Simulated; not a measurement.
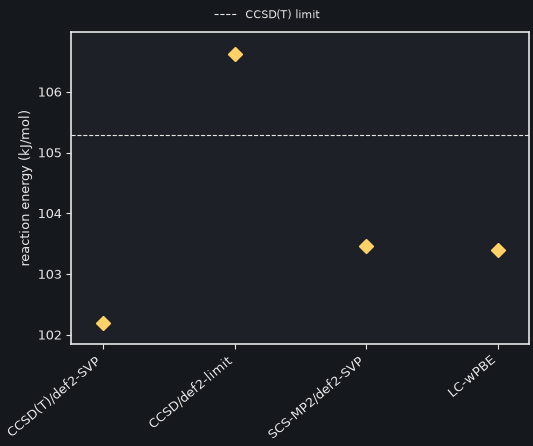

Electronic reaction energy of CH₃ClOSn (C[O][Sn][Cl]) [singlet] + NH₃ (N) → CH₅NOSn (C[O][Sn][NH2]) [singlet] + HCl (Cl) (SMILES in brackets) at several levels (functionals in def2-TZVPP unless a basis is named), isolated molecules at PBE0-D4 triple-zeta geometries, minima by their frequencies, no zero-point or thermal terms. The line is frozen-core CCSD(T) at the basis limit (MP2 extrapolated from triple and quadruple zeta, plus CCSD(T) less MP2 in a smaller set). The distance of CCSD(T)/def2-SVP and SCS-MP2/def2-SVP to the limit includes basis error. Core potentials past Kr. The limit lies 6.4 kJ/mol from CCSD(T)/def2-TZVPP, so the line itself is uncertain by a part of that.

### What range do the values span, the line included?

From 102.2 kJ/mol (CCSD(T)/def2-SVP) to 106.6 kJ/mol (CCSD/def2-limit).

### Which level comes closest to the line (CCSD(T) limit), and which misses most?

Closest CCSD/def2-limit (106.6 kJ/mol), against 105.3 kJ/mol; farthest CCSD(T)/def2-SVP (102.2 kJ/mol).

Note: outer-core shells are correlated without core-valence functions, which makes the correlated values less sure; spin-orbit coupling is left out, and with Sn it can shift these values; one conformer of each flexible molecule.
